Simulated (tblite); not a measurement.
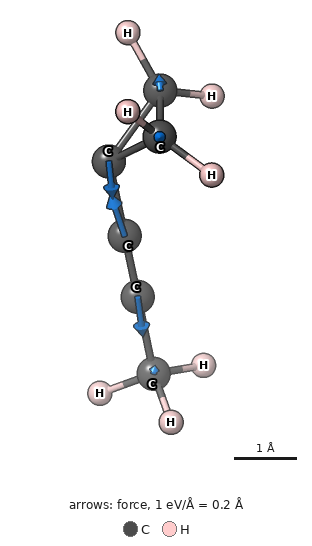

Starting geometry of C₆H₇ (multiplicity 2) with the computed forces as blue arrows. Style: ball-and-stick. Shown from a free direction.

Computed with tblite, GFN2-xTB geometry optimisation, gas phase. 

### Is this structure relaxed? If not, where do the atoms go?

It isn't relaxed: the largest force vector, on a C atom, is 4.25 eV/Å. The final displacements have little in common with the starting forces (cosine between the two patterns 0.06). The largest move after the best rigid fit is that of a C atom, 0.83 Å. By element the largest moves are C 0.83 Å, H 0.81 Å. Among the contacts that change: C–C 1.426 → 1.333 Å, C–C 1.185 → 1.224 Å, C–C 1.476 → 1.441 Å, C–C 1.492 → 1.515 Å. Bond angles that change, for instance: C–C–C 120.8° → 148.8°, C–C–C 121.7° → 148.7°, C–C–H 115.0° → 118.9°. Over 48 geometry steps the energy falls by 0.495 eV. Cost: 0.21 s on 1 thread of Arm Neoverse V1, on a shared host.
